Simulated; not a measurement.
# Calculations on SiH2S and related structures

Part 1: Relaxation

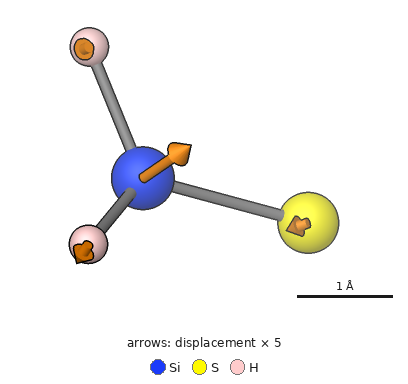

A relaxation of SiH2S. The starting structure is drawn; orange arrows show the displacements, magnified 5 times. The two geometries are superimposed by the best rigid fit.

The picture is a ball-and-stick view, seen from a free direction.

It is one of the separated products of a reaction.

Computed with RKS PBE0-D4/def2-TZVP. Settings: force threshold 0.005 eV/Å; at most 200 steps.

> What did the optimiser do to the structure, and how much energy did it gain?

After 4 geometry steps the energy has fallen by 0.162 eV. The largest force component goes from 1.1 to 0.00052 eV/Å. The largest move after the best rigid fit is that of the Si atom, 0.17 Å. By element the largest moves are Si 0.17 Å, H 0.06 Å, S 0.06 Å. Near-neighbour distances that change, for instance: S–Si 1.980 → 1.938 Å, H–Si 1.493 → 1.485 Å. Bond angles that change, for instance: H–Si–H 107.3° → 110.0°.

Part 2: Relaxation

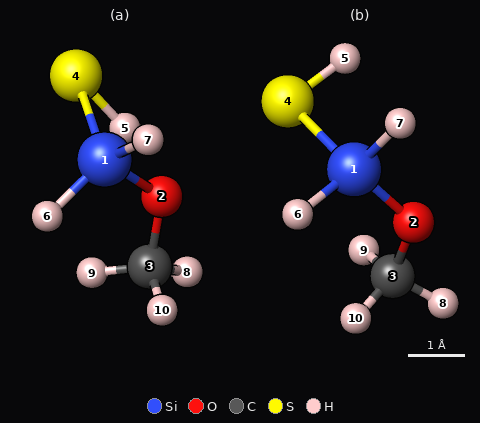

The structure of CH6OSSi (started from a transition state, displaced along its imaginary mode) before (left) and after (right) a relaxation, at one scale.

Style: ball-and-stick. Shown from a free direction.

All numbers below come from RKS PBE0-D4/def2-TZVP. (force threshold 0.005 eV/Å; at most 200 steps)

Question: Describe what moved and what it gained.

Answer: The atom that moves furthest after the best rigid fit is H5 (1.30 Å). By element the largest moves are H 1.30 Å, S 0.69 Å, O 0.61 Å, Si 0.25 Å, C 0.18 Å. Some distances before and after: Si1–H5 1.909 → 2.611 Å, Si1–O2 1.689 → 1.635 Å, Si1–S4 2.081 → 2.135 Å, S4–H5 1.357 → 1.344 Å. Among the angles between lasting bonds that change: Si1–S4–H5 63.4° → 94.5°, O2–Si1–S4 89.1° → 113.6°, S4–Si1–H6 118.7° → 103.1°. Among other motions, groups turn about Si1–S4 by about 70°, Si1–O2 by about 55°. Over 21 accepted moves (25 points after the start) the energy falls by 108.0 kJ/mol. Largest force component: 1.4 eV/Å at the start, 0.0035 eV/Å at the end. The line search rejected the trial steps at points 8, 12, 13, 19 of the run, counted from 0.

Part 3: Reaction

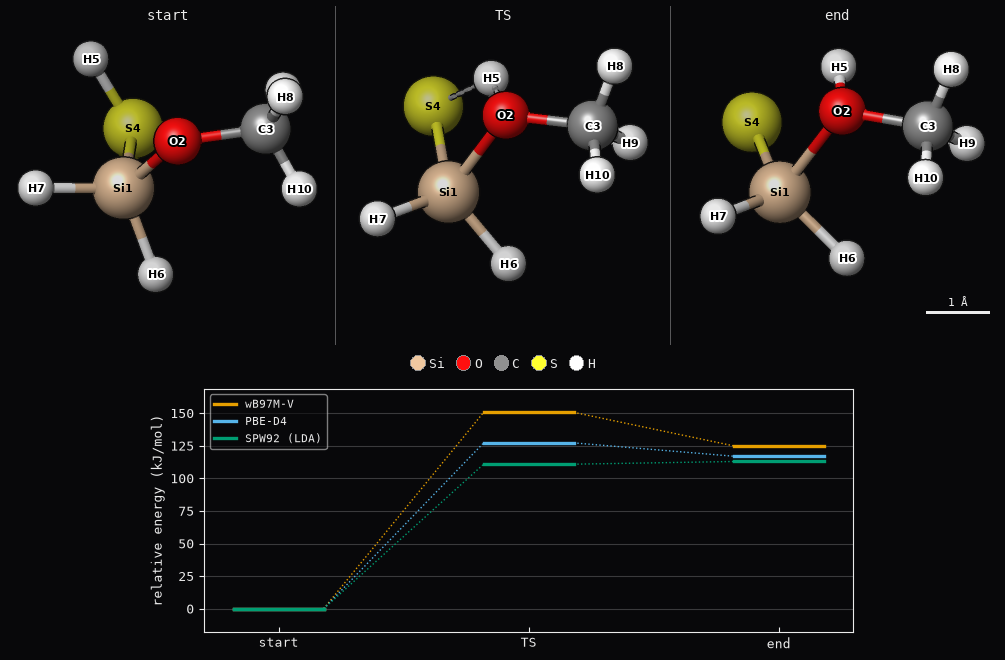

A reaction step of CH₆OSSi, with its energy diagram. The picture is a ball-and-stick view, seen at a tilt. Dashed sticks mark bonds that form or break.

Stationary points at PBE0-D4/def2-TZVP, single-point energies with wB97M-V, PBE-D4, SPW92 (LDA) (def2-TZVPP where no basis is named). The energies are electronic, without zero-point or thermal terms, and both ends are the minima reached downhill from the saddle, with any fragments still in contact.

### What happens, and what does it cost?

From the start over the saddle to the end, a bond forms: O2–H5 (3.30 → 1.18 → 0.98 Å). A bond breaks: S4–H5 (1.34 → 1.76 → 2.52 Å). Bonds that stay but change much: Si1–O2 (1.64 → 1.79 → 1.91 Å). The saddle has one imaginary mode, 1104i cm⁻¹. With wB97M-V the barrier is 150.7 kJ/mol from the start and 25.7 kJ/mol from the end, and the end lies 125.0 kJ/mol above the start.

| level | barrier from the start (kJ/mol) | barrier from the end (kJ/mol) | the end less the start (kJ/mol) |
| --- | --- | --- | --- |
| wB97M-V | 150.7 | 25.7 | 125.0 |
| PBE-D4 | 127.3 | 10.2 | 117.0 |
| SPW92 (LDA) | 110.9 | −2.1 | 113.0 |

Timing: 14 timed runs behind this (inputs of 4 to 10 atoms) took 1.1 s to 1.9 min of wall time each (median 5.4 s), on 4 threads (processor not recorded). Among them: PBE-D4/def2-TZVPP (3 runs, 10 atoms), 1.9 s each; PBE0-D4/def2-TZVP relaxation (4 atoms), 2.8 s; wB97M-V/def2-TZVPP (3 runs, 10 atoms), 8 s each; PBE0-D4/def2-TZVP (10 atoms), 68 s; PBE0-D4/def2-TZVP vibrational analysis (3 runs, 10 atoms), 1.7 to 1.9 min each. The times give a sense of scale, and aren't a controlled comparison. The program was a development build.
